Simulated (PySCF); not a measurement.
```xyz
23

B    -2.8880    1.4002   -0.5419
C    -2.0449    0.1067   -0.2501
C    -1.3888   -0.0064    1.1395
C    -0.3058   -1.0489    0.8884
C     0.1435   -0.6857   -0.5384
C     1.2792    0.3201   -0.5040
C     1.0752    1.6003   -0.8094
C     2.6023   -0.1494   -0.1165
C     2.9505   -1.3963    0.1810
O    -1.0018   -0.1733   -1.1934
H    -3.7135    1.6966    0.2290
H    -2.7165    2.0208   -1.5131
H    -2.7693   -0.7322   -0.3275
H    -0.9326    0.9444    1.4193
H    -2.1022   -0.2988    1.9064
H     0.5125   -0.9939    1.6026
H    -0.7326   -2.0532    0.9051
H     0.4753   -1.5665   -1.1036
H     1.8738    2.3228   -0.7848
H     0.1048    1.9524   -1.1123
H     3.3563    0.6280   -0.0836
H     3.9629   -1.6429    0.4530
H     2.2551   -2.2178    0.1645
```

Geometry: GFN2-xTB.

Computed with PBE0/pcSseg-1, SCF density, gas phase, non-relativistic (PySCF).

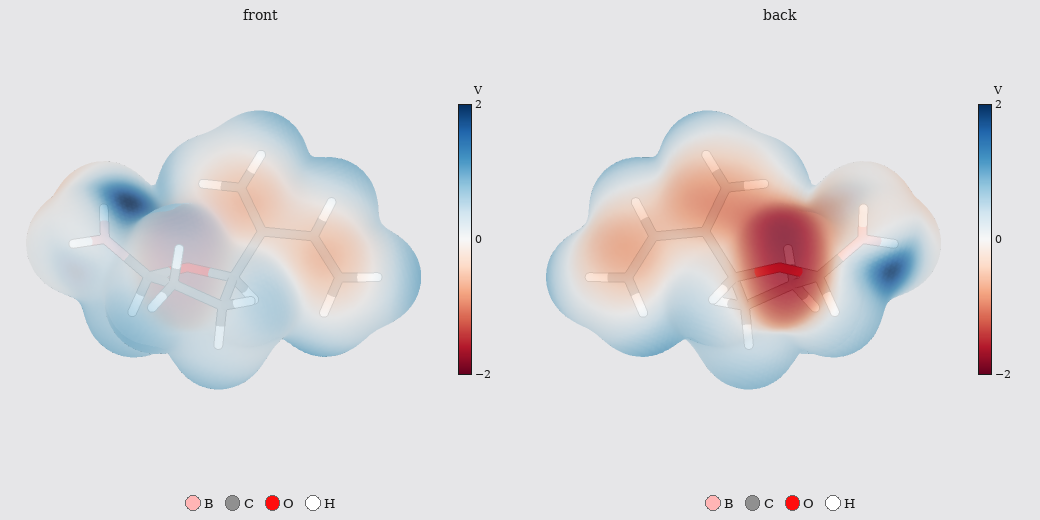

C8H13BO. The molecular electrostatic potential painted on the density surface at 0.002 e/bohr³, seen from the front and from behind; red is negative and blue positive.

Which sites attract a positive test charge, and which a negative one?

Answer. A positive charge is drawn to the negative regions and a negative charge to the positive ones. The most negative region (about −1.7 V, or −39 kcal/mol for a unit charge) lies over O10, the most positive (about +1.8 V, or +42 kcal/mol for a unit charge) over B1. O10 is a likely acceptor of a hydrogen bond.

Timing: the PBE0/pcSseg-1 NMR shielding run behind this (23 atoms in its input) took 2 min of wall time on one thread of Arm Neoverse N1, with a peak memory of 1.1 GiB. The host was shared, so the time is rough.
